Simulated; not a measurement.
## GaN2H5O: molecular dynamics (part 1 of 3)

System: GaN2H5O.
Method: RKS B3LYP/def2-SVP.

It belongs to a series of runs on one base structure; here: dynamics from the start. Figures and captions count atoms from 1; the log counts them from 0 in places.

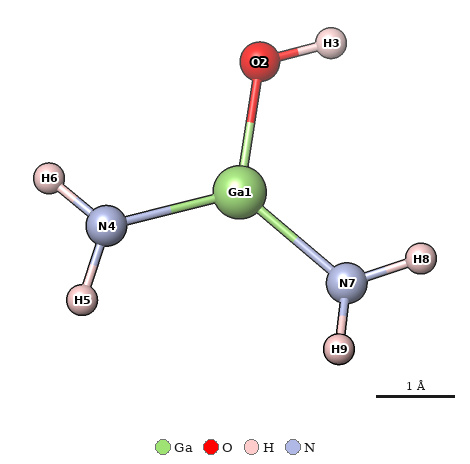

*The starting structure (ball-and-stick view, seen at a tilt; atoms are numbered from 1 in the order of the input). Sticks mark near contacts.*

Bond lengths as drawn: Ga–N 1.82 to 1.83 Å, Ga–O 1.80 Å, H–N 1.01 to 1.02 Å and H–O 0.96 Å.

Input:
```yaml
crystal:
  periodic: [false, false, false]
  atoms:
    - { symbol: Ga, position_ang: [-0.030965, -0.022525, -0.092165] }
    - { symbol: O, position_ang: [0.038533, 0.007932, 1.702375] }
    - { symbol: H, position_ang: [-0.816075, -0.073758, 2.141615] }
    - { symbol: "N", position_ang: [1.564334, 0.232979, -0.931306] }
    - { symbol: H, position_ang: [1.710146, -0.039939, -1.897175] }
    - { symbol: H, position_ang: [2.423931, 0.152255, -0.397905] }
    - { symbol: "N", position_ang: [-1.60554, -0.290639, -0.981387] }
    - { symbol: H, position_ang: [-2.499979, -0.193209, -0.512164] }
    - { symbol: H, position_ang: [-1.693885, -0.054496, -1.964787] }
basis:
  gaussian: { orbitals: def2-SVP }
hamiltonian:
  xc: b3lyp
md:
  timestep: 0.5
  n_steps: 250
  ensemble: nve_milne
  temperature: 1500.0
  initial_velocities: maxwell_boltzmann
  seed: 371464
```

Hardware: 2 threads of Arm Neoverse V2, 24 GiB of memory available, shared host.

Command:
```bash
dft run input.yaml --threads 2 --pin off --max-ram 3072MiB --backend cpu --events-out ev --progress --plain --runs-dir out
```

What the program printed:
```
Engine: dft, aarch64-unknown-linux-gnu
Functional definition: B3LYP
  parameter a0 = 0.2
  parameter ax = 0.72
  parameter ac = 0.81
  exchange = (1 - a0 - ax)*slater_x + ax*b88_x + a0*exact_x
  correlation = (1 - ac)*vwn_rpa_c + ac*lyp_c
1069 factors; integrals over basis functions are off by at most 4.9e-4 eV
mean field evaluation 1: about -57461.6903 eV, gradient 9.6e1 eV
mean field evaluation 2: about -57432.8957 eV, gradient 1.5e2 eV
mean field evaluation 4: about -57478.7828 eV, gradient 9.6e0 eV
mean field evaluation 8: about -57478.9662 eV, gradient 4.1e-1 eV
mean field evaluation 16: about -57478.9664 eV, gradient 1.8e-5 eV
mean field -57478.96643857 eV, -2112.3130559745 hartree, gradient 1.8e-5 eV, S^2 0.000000; 0 other end points of the search recorded, 0 dependent functions left out
the calculation of the forces begins
reference -57478.96668447 eV, -2112.3130650113 hartree; 29, 29 occupied and 70, 70 virtual orbitals, 1069 factors
md step     0: t =     0.00 fs  T =  1500.0 K  F+E_penalty+E_count = -57478.96643857 eV  E_kin = 1.357230 eV  conserved = -57477.60920858 eV  (27 SCF iters)
these checks for a lower state are left out or cut short: starts, cluster_reference, orbital_swaps, neighbouring_geometries, increment
1069 factors; integrals over basis functions are off by at most 5.1e-4 eV
mean field -57478.91994436 eV, -2112.3113473440 hartree, gradient 6.4e-5 eV, S^2 0.000000; 0 other end points of the search recorded, 0 dependent functions left out
the calculation of the forces begins
reference -57478.92019070 eV, -2112.3113563967 hartree; 29, 29 occupied and 70, 70 virtual orbitals, 1069 factors
md step     1: t =     0.50 fs  T =  1451.1 K  F+E_penalty+E_count = -57478.91994436 eV  E_kin = 1.312961 eV  conserved = -57477.60698363 eV  (27 SCF iters)
[... from here on the SCF iterations and repeated set-up lines of each step are left out, up to the last step ...]
md step     2: t =     1.00 fs  T =  1324.4 K  F+E_penalty+E_count = -57478.80785954 eV  E_kin = 1.198365 eV  conserved = -57477.60949427 eV  (27 SCF iters)
md step     3: t =     1.50 fs  T =  1177.2 K  F+E_penalty+E_count = -57478.67458032 eV  E_kin = 1.065148 eV  conserved = -57477.60943229 eV  (27 SCF iters)
md step     4: t =     2.00 fs  T =  1052.5 K  F+E_penalty+E_count = -57478.56182172 eV  E_kin = 0.952314 eV  conserved = -57477.60950730 eV  (26 SCF iters)
md step     5: t =     2.50 fs  T =   979.3 K  F+E_penalty+E_count = -57478.49560680 eV  E_kin = 0.886112 eV  conserved = -57477.60949444 eV  (27 SCF iters)
md step     6: t =     3.00 fs  T =   964.1 K  F+E_penalty+E_count = -57478.48171775 eV  E_kin = 0.872316 eV  conserved = -57477.60940168 eV  (27 SCF iters)
md step     7: t =     3.50 fs  T =   995.5 K  F+E_penalty+E_count = -57478.51018741 eV  E_kin = 0.900757 eV  conserved = -57477.60943084 eV  (27 SCF iters)
md step     8: t =     4.00 fs  T =  1054.3 K  F+E_penalty+E_count = -57478.56343965 eV  E_kin = 0.953972 eV  conserved = -57477.60946784 eV  (27 SCF iters)
md step     9: t =     4.50 fs  T =  1117.9 K  F+E_penalty+E_count = -57478.62094252 eV  E_kin = 1.011475 eV  conserved = -57477.60946769 eV  (27 SCF iters)
md step    10: t =     5.00 fs  T =  1160.5 K  F+E_penalty+E_count = -57478.65940583 eV  E_kin = 1.050039 eV  conserved = -57477.60936659 eV  (27 SCF iters)
md step    11: t =     5.50 fs  T =  1153.9 K  F+E_penalty+E_count = -57478.65355267 eV  E_kin = 1.044094 eV  conserved = -57477.60945852 eV  (27 SCF iters)
md step    12: t =     6.00 fs  T =  1080.1 K  F+E_penalty+E_count = -57478.58701324 eV  E_kin = 0.977296 eV  conserved = -57477.60971764 eV  (27 SCF iters)
md step    13: t =     6.50 fs  T =   955.5 K  F+E_penalty+E_count = -57478.47423119 eV  E_kin = 0.864596 eV  conserved = -57477.60963522 eV  (27 SCF iters)
md step    14: t =     7.00 fs  T =   844.3 K  F+E_penalty+E_count = -57478.37387727 eV  E_kin = 0.763932 eV  conserved = -57477.60994573 eV  (26 SCF iters)
md step    15: t =     7.50 fs  T =   826.5 K  F+E_penalty+E_count = -57478.35805224 eV  E_kin = 0.747873 eV  conserved = -57477.61017901 eV  (27 SCF iters)
md step    16: t =     8.00 fs  T =   922.3 K  F+E_penalty+E_count = -57478.44457154 eV  E_kin = 0.834558 eV  conserved = -57477.61001346 eV  (27 SCF iters)
md step    17: t =     8.50 fs  T =  1065.0 K  F+E_penalty+E_count = -57478.57342276 eV  E_kin = 0.963641 eV  conserved = -57477.60978175 eV  (27 SCF iters)
md step    18: t =     9.00 fs  T =  1161.8 K  F+E_penalty+E_count = -57478.66059059 eV  E_kin = 1.051237 eV  conserved = -57477.60935386 eV  (27 SCF iters)
md step    19: t =     9.50 fs  T =  1161.9 K  F+E_penalty+E_count = -57478.66076466 eV  E_kin = 1.051351 eV  conserved = -57477.60941365 eV  (27 SCF iters)
md step    20: t =    10.00 fs  T =  1073.2 K  F+E_penalty+E_count = -57478.58056975 eV  E_kin = 0.971081 eV  conserved = -57477.60948922 eV  (27 SCF iters)
md step    21: t =    10.50 fs  T =   937.6 K  F+E_penalty+E_count = -57478.45774849 eV  E_kin = 0.848365 eV  conserved = -57477.60938312 eV  (27 SCF iters)
md step    22: t =    11.00 fs  T =   804.1 K  F+E_penalty+E_count = -57478.33710774 eV  E_kin = 0.727547 eV  conserved = -57477.60956111 eV  (27 SCF iters)
md step    23: t =    11.50 fs  T =   710.6 K  F+E_penalty+E_count = -57478.25253015 eV  E_kin = 0.642975 eV  conserved = -57477.60955468 eV  (27 SCF iters)
md step    24: t =    12.00 fs  T =   672.1 K  F+E_penalty+E_count = -57478.21750964 eV  E_kin = 0.608126 eV  conserved = -57477.60938341 eV  (27 SCF iters)
md step    25: t =    12.50 fs  T =   682.4 K  F+E_penalty+E_count = -57478.22692388 eV  E_kin = 0.617416 eV  conserved = -57477.60950818 eV  (27 SCF iters)
md step    26: t =    13.00 fs  T =   725.7 K  F+E_penalty+E_count = -57478.26605913 eV  E_kin = 0.656602 eV  conserved = -57477.60945758 eV  (27 SCF iters)
md step    27: t =    13.50 fs  T =   783.5 K  F+E_penalty+E_count = -57478.31837568 eV  E_kin = 0.708935 eV  conserved = -57477.60944094 eV  (27 SCF iters)
md step    28: t =    14.00 fs  T =   837.5 K  F+E_penalty+E_count = -57478.36721689 eV  E_kin = 0.757803 eV  conserved = -57477.60941404 eV  (27 SCF iters)
md step    29: t =    14.50 fs  T =   866.0 K  F+E_penalty+E_count = -57478.39298129 eV  E_kin = 0.783558 eV  conserved = -57477.60942296 eV  (27 SCF iters)
md step    30: t =    15.00 fs  T =   846.1 K  F+E_penalty+E_count = -57478.37525074 eV  E_kin = 0.765578 eV  conserved = -57477.60967269 eV  (27 SCF iters)
md step    31: t =    15.50 fs  T =   769.4 K  F+E_penalty+E_count = -57478.30560794 eV  E_kin = 0.696151 eV  conserved = -57477.60945729 eV  (27 SCF iters)
md step    32: t =    16.00 fs  T =   661.6 K  F+E_penalty+E_count = -57478.20840986 eV  E_kin = 0.598668 eV  conserved = -57477.60974194 eV  (27 SCF iters)
md step    33: t =    16.50 fs  T =   592.6 K  F+E_penalty+E_count = -57478.14639433 eV  E_kin = 0.536215 eV  conserved = -57477.61017893 eV  (28 SCF iters)
md step    34: t =    17.00 fs  T =   629.5 K  F+E_penalty+E_count = -57478.17957197 eV  E_kin = 0.569589 eV  conserved = -57477.60998318 eV  (27 SCF iters)
md step    35: t =    17.50 fs  T =   768.2 K  F+E_penalty+E_count = -57478.30511107 eV  E_kin = 0.695124 eV  conserved = -57477.60998668 eV  (27 SCF iters)
md step    36: t =    18.00 fs  T =   931.6 K  F+E_penalty+E_count = -57478.45258749 eV  E_kin = 0.842906 eV  conserved = -57477.60968132 eV  (27 SCF iters)
md step    37: t =    18.50 fs  T =  1033.9 K  F+E_penalty+E_count = -57478.54496078 eV  E_kin = 0.935514 eV  conserved = -57477.60944692 eV  (27 SCF iters)
md step    38: t =    19.00 fs  T =  1041.3 K  F+E_penalty+E_count = -57478.55161999 eV  E_kin = 0.942157 eV  conserved = -57477.60946256 eV  (27 SCF iters)
md step    39: t =    19.50 fs  T =   974.1 K  F+E_penalty+E_count = -57478.49077888 eV  E_kin = 0.881404 eV  conserved = -57477.60937520 eV  (27 SCF iters)
md step    40: t =    20.00 fs  T =   878.1 K  F+E_penalty+E_count = -57478.40408651 eV  E_kin = 0.794500 eV  conserved = -57477.60958615 eV  (28 SCF iters)
md step    41: t =    20.50 fs  T =   796.9 K  F+E_penalty+E_count = -57478.33056570 eV  E_kin = 0.721020 eV  conserved = -57477.60954556 eV  (27 SCF iters)
md step    42: t =    21.00 fs  T =   753.1 K  F+E_penalty+E_count = -57478.29074188 eV  E_kin = 0.681398 eV  conserved = -57477.60934350 eV  (26 SCF iters)
md step    43: t =    21.50 fs  T =   747.3 K  F+E_penalty+E_count = -57478.28577888 eV  E_kin = 0.676172 eV  conserved = -57477.60960718 eV  (27 SCF iters)
md step    44: t =    22.00 fs  T =   770.7 K  F+E_penalty+E_count = -57478.30673491 eV  E_kin = 0.697326 eV  conserved = -57477.60940931 eV  (27 SCF iters)
md step    45: t =    22.50 fs  T =   811.9 K  F+E_penalty+E_count = -57478.34394261 eV  E_kin = 0.734621 eV  conserved = -57477.60932197 eV  (27 SCF iters)
md step    46: t =    23.00 fs  T =   862.8 K  F+E_penalty+E_count = -57478.39021534 eV  E_kin = 0.780701 eV  conserved = -57477.60951431 eV  (27 SCF iters)
md step    47: t =    23.50 fs  T =   914.4 K  F+E_penalty+E_count = -57478.43673434 eV  E_kin = 0.827347 eV  conserved = -57477.60938732 eV  (27 SCF iters)
md step    48: t =    24.00 fs  T =   949.4 K  F+E_penalty+E_count = -57478.46856355 eV  E_kin = 0.859024 eV  conserved = -57477.60953951 eV  (27 SCF iters)
md step    49: t =    24.50 fs  T =   945.1 K  F+E_penalty+E_count = -57478.46451339 eV  E_kin = 0.855112 eV  conserved = -57477.60940150 eV  (27 SCF iters)
md step    50: t =    25.00 fs  T =   880.4 K  F+E_penalty+E_count = -57478.40608811 eV  E_kin = 0.796612 eV  conserved = -57477.60947653 eV  (27 SCF iters)
md step    51: t =    25.50 fs  T =   760.6 K  F+E_penalty+E_count = -57478.29813210 eV  E_kin = 0.688233 eV  conserved = -57477.60989880 eV  (27 SCF iters)
md step    52: t =    26.00 fs  T =   634.8 K  F+E_penalty+E_count = -57478.18408656 eV  E_kin = 0.574353 eV  conserved = -57477.60973367 eV  (28 SCF iters)
md step    53: t =    26.50 fs  T =   571.9 K  F+E_penalty+E_count = -57478.12742796 eV  E_kin = 0.517473 eV  conserved = -57477.60995544 eV  (27 SCF iters)
md step    54: t =    27.00 fs  T =   604.8 K  F+E_penalty+E_count = -57478.15734526 eV  E_kin = 0.547273 eV  conserved = -57477.61007241 eV  (27 SCF iters)
md step    55: t =    27.50 fs  T =   694.3 K  F+E_penalty+E_count = -57478.23793451 eV  E_kin = 0.628193 eV  conserved = -57477.60974162 eV  (27 SCF iters)
md step    56: t =    28.00 fs  T =   767.9 K  F+E_penalty+E_count = -57478.30427410 eV  E_kin = 0.694800 eV  conserved = -57477.60947381 eV  (27 SCF iters)
md step    57: t =    28.50 fs  T =   781.7 K  F+E_penalty+E_count = -57478.31665936 eV  E_kin = 0.707286 eV  conserved = -57477.60937311 eV  (27 SCF iters)
md step    58: t =    29.00 fs  T =   737.8 K  F+E_penalty+E_count = -57478.27709542 eV  E_kin = 0.667605 eV  conserved = -57477.60948993 eV  (27 SCF iters)
md step    59: t =    29.50 fs  T =   665.0 K  F+E_penalty+E_count = -57478.21109525 eV  E_kin = 0.601661 eV  conserved = -57477.60943395 eV  (27 SCF iters)
md step    60: t =    30.00 fs  T =   591.2 K  F+E_penalty+E_count = -57478.14439349 eV  E_kin = 0.534973 eV  conserved = -57477.60942043 eV  (27 SCF iters)
md step    61: t =    30.50 fs  T =   532.2 K  F+E_penalty+E_count = -57478.09112034 eV  E_kin = 0.481589 eV  conserved = -57477.60953112 eV  (28 SCF iters)
md step    62: t =    31.00 fs  T =   491.4 K  F+E_penalty+E_count = -57478.05401097 eV  E_kin = 0.444603 eV  conserved = -57477.60940819 eV  (28 SCF iters)
md step    63: t =    31.50 fs  T =   466.2 K  F+E_penalty+E_count = -57478.03124937 eV  E_kin = 0.421841 eV  conserved = -57477.60940874 eV  (28 SCF iters)
md step    64: t =    32.00 fs  T =   456.4 K  F+E_penalty+E_count = -57478.02238302 eV  E_kin = 0.413000 eV  conserved = -57477.60938252 eV  (27 SCF iters)
md step    65: t =    32.50 fs  T =   463.3 K  F+E_penalty+E_count = -57478.02862801 eV  E_kin = 0.419196 eV  conserved = -57477.60943208 eV  (27 SCF iters)
md step    66: t =    33.00 fs  T =   486.6 K  F+E_penalty+E_count = -57478.04982078 eV  E_kin = 0.440287 eV  conserved = -57477.60953374 eV  (27 SCF iters)
md step    67: t =    33.50 fs  T =   520.0 K  F+E_penalty+E_count = -57478.07969687 eV  E_kin = 0.470475 eV  conserved = -57477.60922138 eV  (27 SCF iters)
md step    68: t =    34.00 fs  T =   545.6 K  F+E_penalty+E_count = -57478.10319991 eV  E_kin = 0.493666 eV  conserved = -57477.60953361 eV  (28 SCF iters)
md step    69: t =    34.50 fs  T =   542.2 K  F+E_penalty+E_count = -57478.10030050 eV  E_kin = 0.490627 eV  conserved = -57477.60967317 eV  (28 SCF iters)
md step    70: t =    35.00 fs  T =   494.6 K  F+E_penalty+E_count = -57478.05672272 eV  E_kin = 0.447526 eV  conserved = -57477.60919638 eV  (28 SCF iters)
md step    71: t =    35.50 fs  T =   409.5 K  F+E_penalty+E_count = -57477.98029207 eV  E_kin = 0.370523 eV  conserved = -57477.60976911 eV  (28 SCF iters)
md step    72: t =    36.00 fs  T =   329.2 K  F+E_penalty+E_count = -57477.90783413 eV  E_kin = 0.297879 eV  conserved = -57477.60995477 eV  (28 SCF iters)
md step    73: t =    36.50 fs  T =   303.3 K  F+E_penalty+E_count = -57477.88405267 eV  E_kin = 0.274412 eV  conserved = -57477.60964097 eV  (28 SCF iters)
md step    74: t =    37.00 fs  T =   346.9 K  F+E_penalty+E_count = -57477.92369585 eV  E_kin = 0.313844 eV  conserved = -57477.60985232 eV  (27 SCF iters)
md step    75: t =    37.50 fs  T =   428.6 K  F+E_penalty+E_count = -57477.99749008 eV  E_kin = 0.387789 eV  conserved = -57477.60970150 eV  (27 SCF iters)
md step    76: t =    38.00 fs  T =   499.5 K  F+E_penalty+E_count = -57478.06158215 eV  E_kin = 0.451991 eV  conserved = -57477.60959095 eV  (27 SCF iters)
md step    77: t =    38.50 fs  T =   534.4 K  F+E_penalty+E_count = -57478.09293535 eV  E_kin = 0.483528 eV  conserved = -57477.60940704 eV  (27 SCF iters)
md step    78: t =    39.00 fs  T =   537.0 K  F+E_penalty+E_count = -57478.09526850 eV  E_kin = 0.485902 eV  conserved = -57477.60936600 eV  (28 SCF iters)
md step    79: t =    39.50 fs  T =   524.0 K  F+E_penalty+E_count = -57478.08389047 eV  E_kin = 0.474159 eV  conserved = -57477.60973123 eV  (27 SCF iters)
md step    80: t =    40.00 fs  T =   509.4 K  F+E_penalty+E_count = -57478.07027588 eV  E_kin = 0.460902 eV  conserved = -57477.60937410 eV  (27 SCF iters)
md step    81: t =    40.50 fs  T =   495.7 K  F+E_penalty+E_count = -57478.05783275 eV  E_kin = 0.448561 eV  conserved = -57477.60927194 eV  (28 SCF iters)
md step    82: t =    41.00 fs  T =   483.9 K  F+E_penalty+E_count = -57478.04751283 eV  E_kin = 0.437814 eV  conserved = -57477.60969869 eV  (28 SCF iters)
md step    83: t =    41.50 fs  T =   479.7 K  F+E_penalty+E_count = -57478.04341169 eV  E_kin = 0.434067 eV  conserved = -57477.60934502 eV  (27 SCF iters)
md step    84: t =    42.00 fs  T =   491.0 K  F+E_penalty+E_count = -57478.05353544 eV  E_kin = 0.444282 eV  conserved = -57477.60925336 eV  (27 SCF iters)
md step    85: t =    42.50 fs  T =   526.0 K  F+E_penalty+E_count = -57478.08552730 eV  E_kin = 0.475967 eV  conserved = -57477.60956032 eV  (27 SCF iters)
md step    86: t =    43.00 fs  T =   587.0 K  F+E_penalty+E_count = -57478.14059168 eV  E_kin = 0.531102 eV  conserved = -57477.60948939 eV  (27 SCF iters)
md step    87: t =    43.50 fs  T =   663.5 K  F+E_penalty+E_count = -57478.20974795 eV  E_kin = 0.600392 eV  conserved = -57477.60935576 eV  (27 SCF iters)
md step    88: t =    44.00 fs  T =   733.1 K  F+E_penalty+E_count = -57478.27267135 eV  E_kin = 0.663288 eV  conserved = -57477.60938382 eV  (27 SCF iters)
md step    89: t =    44.50 fs  T =   766.3 K  F+E_penalty+E_count = -57478.30301136 eV  E_kin = 0.693354 eV  conserved = -57477.60965745 eV  (27 SCF iters)
md step    90: t =    45.00 fs  T =   744.4 K  F+E_penalty+E_count = -57478.28308661 eV  E_kin = 0.673551 eV  conserved = -57477.60953544 eV  (27 SCF iters)
md step    91: t =    45.50 fs  T =   677.2 K  F+E_penalty+E_count = -57478.22228261 eV  E_kin = 0.612724 eV  conserved = -57477.60955853 eV  (27 SCF iters)
md step    92: t =    46.00 fs  T =   610.5 K  F+E_penalty+E_count = -57478.16245474 eV  E_kin = 0.552422 eV  conserved = -57477.61003291 eV  (28 SCF iters)
md step    93: t =    46.50 fs  T =   596.1 K  F+E_penalty+E_count = -57478.14919869 eV  E_kin = 0.539368 eV  conserved = -57477.60983022 eV  (27 SCF iters)
md step    94: t =    47.00 fs  T =   640.6 K  F+E_penalty+E_count = -57478.18949190 eV  E_kin = 0.579619 eV  conserved = -57477.60987331 eV  (27 SCF iters)
md step    95: t =    47.50 fs  T =   705.6 K  F+E_penalty+E_count = -57478.24821238 eV  E_kin = 0.638441 eV  conserved = -57477.60977154 eV  (28 SCF iters)
md step    96: t =    48.00 fs  T =   748.4 K  F+E_penalty+E_count = -57478.28654644 eV  E_kin = 0.677167 eV  conserved = -57477.60937984 eV  (27 SCF iters)
md step    97: t =    48.50 fs  T =   755.0 K  F+E_penalty+E_count = -57478.29283885 eV  E_kin = 0.683153 eV  conserved = -57477.60968575 eV  (27 SCF iters)
md step    98: t =    49.00 fs  T =   738.2 K  F+E_penalty+E_count = -57478.27742873 eV  E_kin = 0.667942 eV  conserved = -57477.60948681 eV  (27 SCF iters)
md step    99: t =    49.50 fs  T =   711.2 K  F+E_penalty+E_count = -57478.25290196 eV  E_kin = 0.643549 eV  conserved = -57477.60935327 eV  (26 SCF iters)
md step   100: t =    50.00 fs  T =   680.0 K  F+E_penalty+E_count = -57478.22501044 eV  E_kin = 0.615301 eV  conserved = -57477.60970933 eV  (27 SCF iters)
md step   101: t =    50.50 fs  T =   647.7 K  F+E_penalty+E_count = -57478.19545752 eV  E_kin = 0.586082 eV  conserved = -57477.60937577 eV  (27 SCF iters)
md step   102: t =    51.00 fs  T =   618.1 K  F+E_penalty+E_count = -57478.16859827 eV  E_kin = 0.559262 eV  conserved = -57477.60933651 eV  (27 SCF iters)
md step   103: t =    51.50 fs  T =   601.2 K  F+E_penalty+E_count = -57478.15353014 eV  E_kin = 0.544001 eV  conserved = -57477.60952937 eV  (28 SCF iters)
md step   104: t =    52.00 fs  T =   608.1 K  F+E_penalty+E_count = -57478.15968236 eV  E_kin = 0.550240 eV  conserved = -57477.60944268 eV  (28 SCF iters)
md step   105: t =    52.50 fs  T =   642.8 K  F+E_penalty+E_count = -57478.19106998 eV  E_kin = 0.581615 eV  conserved = -57477.60945520 eV  (27 SCF iters)
```

Timing: the B3LYP/def2-SVP dynamics run behind this (9 atoms in its input) took 8.6 min of wall time on 2 threads of Arm Neoverse V2. The machine was shared, so the time is rough. The program was a development build.
